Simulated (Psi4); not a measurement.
# C₃H₁₂AlN: single-point calculation

The run: single-point calculation of C₃H₁₂AlN, SMILES C[N+](C)(C)[AlH3-]. Method and program: M06-2X/def2-SVP, RKS (Psi4 1.11).

The geometry comes from this level: PBE0-D4/def2-TZVP.

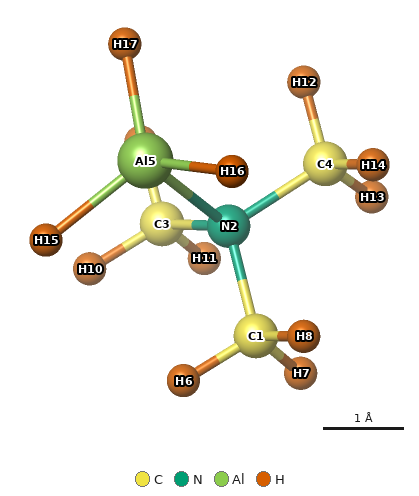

*The structure as given in the input (ball-and-stick view, seen at a tilt; atoms are numbered from 1 in the order of the input). Sticks mark near contacts.*

Input (input.dat)
```
memory 1600 mb

molecule molecule1 {
  C     -0.410030     0.333490    -1.422360
  N      0.091540    -0.040900    -0.095470
  C      1.374430     0.621560     0.164800
  C      0.248370    -1.496930    -0.007280
  Al    -1.266110     0.565730     1.320390
  H     -0.544290     1.414480    -1.463590
  H      0.293440     0.022320    -2.203250
  H     -1.374660    -0.145770    -1.589950
  H      1.721230     0.353090     1.162760
  H      1.236220     1.701960     0.121050
  H      2.123090     0.318450    -0.576240
  H      0.596680    -1.760740     0.991400
  H      0.969260    -1.853650    -0.751970
  H     -0.717070    -1.973220    -0.178530
  H     -1.270920     2.146180     1.036030
  H     -2.552060    -0.268800     0.842230
  H     -0.519120     0.062750     2.649950
  symmetry c1
}

set basis def2-SVP

energy("m06-2x")
```

Machine: 1 thread of AMD EPYC (Zen 3), 176 GiB of memory available, shared host.

Run as:
```bash
psi4 -i input.dat -o output.dat -n 1
```

Output
```
Psi4 1.11 release

   => Loading Basis Set <=

    Name: DEF2-SVP
    Role: ORBITAL
    Keyword: BASIS

         ---------------------------------------------------------
                                   SCF
                              RKS Reference
                        1 Threads,   1525 MiB Core
         ---------------------------------------------------------

  ==> Geometry <==

    Molecular point group: c1
    Full point group: C1

    Geometry (in Angstrom), charge = 0, multiplicity = 1:

       Center              X                  Y                   Z               Mass
    ------------   -----------------  -----------------  -----------------  -----------------
         C           -0.203863409788     0.241367183695    -1.637354634474    12.000000000000
         N            0.297706590212    -0.133022816305    -0.310464634474    14.003074004430
         C            1.580596590212     0.529437183695    -0.050194634474    12.000000000000
         C            0.454536590212    -1.589052816305    -0.222274634474    12.000000000000
         AL          -1.059943409788     0.473607183695     1.105395365526    26.981538530000
         H           -0.338123409788     1.322357183695    -1.678584634474     1.007825032230
         H            0.499606590212    -0.069802816305    -2.418244634474     1.007825032230
         H           -1.168493409788    -0.237892816305    -1.804944634474     1.007825032230
         H            1.927396590212     0.260967183695     0.947765365526     1.007825032230
         H            1.442386590212     1.609837183695    -0.093944634474     1.007825032230
         H            2.329256590212     0.226327183695    -0.791234634474     1.007825032230
         H            0.802846590212    -1.852862816305     0.776405365526     1.007825032230
         H            1.175426590212    -1.945772816305    -0.966964634474     1.007825032230
         H           -0.510903409788    -2.065342816305    -0.393524634474     1.007825032230
         H           -1.064753409788     2.054057183695     0.821035365526     1.007825032230
         H           -2.345893409788    -0.360922816305     0.627235365526     1.007825032230
         H           -0.312953409788    -0.029372816305     2.434955365526     1.007825032230

  Running in c1 symmetry.

  Rotational constants: A =      0.15374  B =      0.09240  C =      0.09240 [cm^-1]
  Rotational constants: A =   4608.91073  B =   2770.16434  C =   2770.05075 [MHz]
  Nuclear repulsion =  253.500234880985460

  Charge       = 0
  Multiplicity = 1
  Electrons    = 50
  Nalpha       = 25
  Nbeta        = 25

  ==> Algorithm <==

  SCF Algorithm Type is DF.
  DIIS enabled.
  MOM disabled.
  Fractional occupation disabled.
  Guess Type is SAD.
  Energy threshold   = 1.00e-06
  Density threshold  = 1.00e-06
  Integral threshold = 1.00e-12

  ==> Primary Basis <==

  Basis Set: DEF2-SVP
    Blend: DEF2-SVP
    Number of shells: 68
    Number of basis functions: 134
    Number of Cartesian functions: 139
    Spherical Harmonics?: true
    Max angular momentum: 2

  ==> DFT Potential <==

   => LibXC <=

    Version 7.1.2

   => Composite Functional: M06-2X <=

    Deriv               =              1
    GGA                 =           TRUE
    Meta                =           TRUE

    Exchange Hybrid     =           TRUE
    MP2 Hybrid          =          FALSE

   => Exchange Functionals <=

    1.0000   XC_HYB_MGGA_X_M06_2X

   => Exact (HF) Exchange <=

    0.5400               HF

   => Correlation Functionals <=

    1.0000   XC_MGGA_C_M06_2X

   => LibXC Density Thresholds  <==

    XC_MGGA_C_M06_2X:  1.00E-12
    XC_HYB_MGGA_X_M06_2X:  1.00E-15

   => Molecular Quadrature <=

    Radial Scheme          =       TREUTLER
    Pruning Scheme         =           NONE
    Nuclear Scheme         =       TREUTLER

    Blocking Scheme        =         OCTREE
    BS radius alpha        =              1
    Pruning alpha          =              1
    Radial Points          =             75
    Spherical Points       =            302
    Total Points           =         360107
    Total Blocks           =           2658
    Max Points             =            256
    Max Functions          =            133
    Weights Tolerance      =       1.00E-15

   => Loading Basis Set <=

    Name: (DEF2-SVP AUX)
    Role: JKFIT
    Keyword: DF_BASIS_SCF

  ==> Integral Setup <==

  DFHelper Memory: AOs need 0.093 GiB; user supplied 0.093 GiB.
  SCF_SUBTYPE=INCORE selected. In-core MEM_DF algorithm will be used.
  Using in-core AOs.

  ==> MemDFJK: Density-Fitted J/K Matrices <==

    J tasked:                   Yes
    K tasked:                   Yes
    wK tasked:                   No
    Memory [MiB]:                94
    Algorithm:                 Core
    Schwarz Cutoff:           1E-12
    Mask sparsity (%):       0.5903
    Fitting Condition:        1E-10

   => Auxiliary Basis Set <=

  Basis Set: (DEF2-SVP AUX)
    Blend: DEF2-UNIVERSAL-JKFIT
    Number of shells: 210
    Number of basis functions: 646
    Number of Cartesian functions: 755
    Spherical Harmonics?: true
    Max angular momentum: 4

  Cached 33.3% of DFT collocation blocks in 0.909 [GiB].

  Minimum eigenvalue in the overlap matrix is 6.4369048421E-03.
  Reciprocal condition number of the overlap matrix is 8.9744941002E-04.
    Using symmetric orthogonalization.

  ==> Pre-Iterations <==

  SCF Guess: Superposition of Atomic Densities via on-the-fly atomic UHF (no occupation information).

   -------------------------
    Irrep   Nso     Nmo
   -------------------------
     A        134     134
   -------------------------
    Total     134     134
   -------------------------

  ==> Iterations <==

                           Total Energy        Delta E     RMS |[F,P]|

   @DF-RKS iter SAD:  -417.93929400611449   -4.17939e+02   0.00000e+00
   @DF-RKS iter   1:  -418.20506576251569   -2.65772e-01   4.20795e-03 ADIIS/DIIS
   @DF-RKS iter   2:  -418.28450695183028   -7.94412e-02   3.32983e-03 ADIIS/DIIS
   @DF-RKS iter   3:  -418.38860712939749   -1.04100e-01   5.25654e-04 ADIIS/DIIS
   @DF-RKS iter   4:  -418.39048644501406   -1.87932e-03   2.11167e-04 ADIIS/DIIS
   @DF-RKS iter   5:  -418.39081737471685   -3.30930e-04   3.44752e-05 DIIS
   @DF-RKS iter   6:  -418.39082752225357   -1.01475e-05   5.68288e-06 DIIS
   @DF-RKS iter   7:  -418.39082786876446   -3.46511e-07   8.16847e-07 DIIS
  Energy and wave function converged.

  ==> Post-Iterations <==

   Electrons on quadrature grid:
      Ntotal   =   49.9997050977 ; deviation = -2.949e-04

    Orbital Energies [Eh]
    ---------------------

    Doubly Occupied:

       1A    -56.798269     2A    -14.827394     3A    -10.605696
       4A    -10.605691     5A    -10.605656     6A     -4.320641
       7A     -2.826840     8A     -2.823729     9A     -2.823726
      10A     -1.081039    11A     -0.831971    12A     -0.831955
      13A     -0.712774    14A     -0.609949    15A     -0.579128
      16A     -0.579121    17A     -0.500923    18A     -0.500903
      19A     -0.466566    20A     -0.461897    21A     -0.461874
      22A     -0.436472    23A     -0.364741    24A     -0.310829
      25A     -0.310797

    Virtual:

      26A      0.050394    27A      0.092162    28A      0.111618
      29A      0.111637    30A      0.126312    31A      0.135041
      32A      0.135052    33A      0.159484    34A      0.161967
      35A      0.161980    36A      0.180699    37A      0.180715
      38A      0.186021    39A      0.215117    40A      0.220294
      41A      0.238944    42A      0.238948    43A      0.346346
      44A      0.346366    45A      0.413857    46A      0.413867
      47A      0.430392    48A      0.430429    49A      0.437974
      50A      0.534123    51A      0.572032    52A      0.572116
      53A      0.611308    54A      0.611313    55A      0.615368
      56A      0.659628    57A      0.662461    58A      0.673577
      59A      0.679282    60A      0.679303    61A      0.694776
      62A      0.699751    63A      0.699824    64A      0.728693
      65A      0.728746    66A      0.752514    67A      0.774383
      68A      0.774403    69A      0.844091    70A      0.860969
      71A      0.876968    72A      0.876995    73A      0.981936
      74A      0.981969    75A      1.000379    76A      1.137186
      77A      1.137189    78A      1.211235    79A      1.211313
      80A      1.324060    81A      1.386552    82A      1.498232
      83A      1.502150    84A      1.502249    85A      1.551159
      86A      1.551209    87A      1.557920    88A      1.643390
      89A      1.643427    90A      1.653116    91A      1.680071
      92A      1.712110    93A      1.712175    94A      1.751989
      95A      1.752161    96A      1.789333    97A      1.815315
      98A      1.815369    99A      1.839160   100A      1.858848
     101A      1.858968   102A      1.875959   103A      1.876012
     104A      1.901866   105A      1.938415   106A      2.005718
     107A      2.005730   108A      2.035908   109A      2.036036
     110A      2.158980   111A      2.158987   112A      2.177201
     113A      2.177239   114A      2.223712   115A      2.292474
     116A      2.292508   117A      2.369254   118A      2.423847
     119A      2.423899   120A      2.429352   121A      2.631173
     122A      2.631230   123A      2.651633   124A      2.712356
     125A      2.712384   126A      2.835066   127A      2.874881
     128A      2.876729   129A      2.876894   130A      2.945552
     131A      3.074313   132A      3.074404   133A      3.131530
     134A      3.131814

    Final Occupation by Irrep:
              A
    DOCC [    25 ]
    NA   [    25 ]
    NB   [    25 ]

  @DF-RKS Final Energy:  -418.39082786876446

   => Energetics <=

    Nuclear Repulsion Energy =            253.5002348809854595
    One-Electron Energy =               -1075.1567014613738138
    Two-Electron Energy =                 425.4074067967160317
    DFT Exchange-Correlation Energy =     -22.1417680850920888
    Empirical Dispersion Energy =           0.0000000000000000
    VV10 Nonlocal Energy =                  0.0000000000000000
    Total Energy =                       -418.3908278687644611

Computation Completed

Properties will be evaluated at   0.000000,   0.000000,   0.000000 [a0]

Properties computed using the SCF density matrix

 Multipole Moments:

 ------------------------------------------------------------------------------------
     Multipole            Electronic (a.u.)      Nuclear  (a.u.)        Total (a.u.)
 ------------------------------------------------------------------------------------

 L = 1.  Multiply by 2.5417464519 to convert [e a0] to [Debye]
 Dipole X            :         -1.8453105            3.2656348            1.4203243
 Dipole Y            :          0.8246286           -1.4592103           -0.6345817
 Dipole Z            :          1.9238897           -3.4054787           -1.4815890
 Magnitude           :                                                    2.1482832

 ------------------------------------------------------------------------------------

	total time  =         66 seconds =       1.10 minutes

    Psi4 run time: 0:01:06.44
```

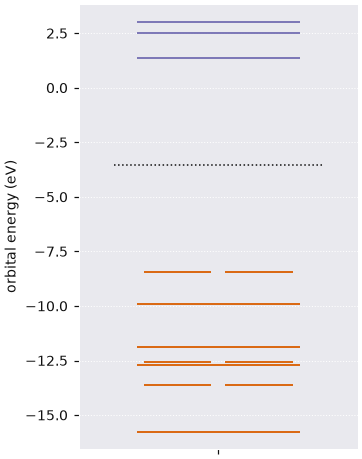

*Orbital energies near the frontier; the dotted line parts filled from empty levels, and levels within 0.02 eV of each other stand side by side.*

Highest filled −8.46 eV, lowest empty 1.37 eV, 9.83 eV apart.

Summary

```json
{"quantity": "outcome", "value": "converged"}
{"quantity": "total energy", "value": "−418.390828 hartree"}
{"quantity": "basis functions", "value": "134"}
{"quantity": "HOMO", "value": "−8.46 eV"}
{"quantity": "LUMO", "value": "1.37 eV"}
{"quantity": "dipole moment", "value": "5.46 D"}
{"quantity": "wall time", "value": "70 s"}
{"quantity": "peak memory", "value": "1.2 GiB"}
```
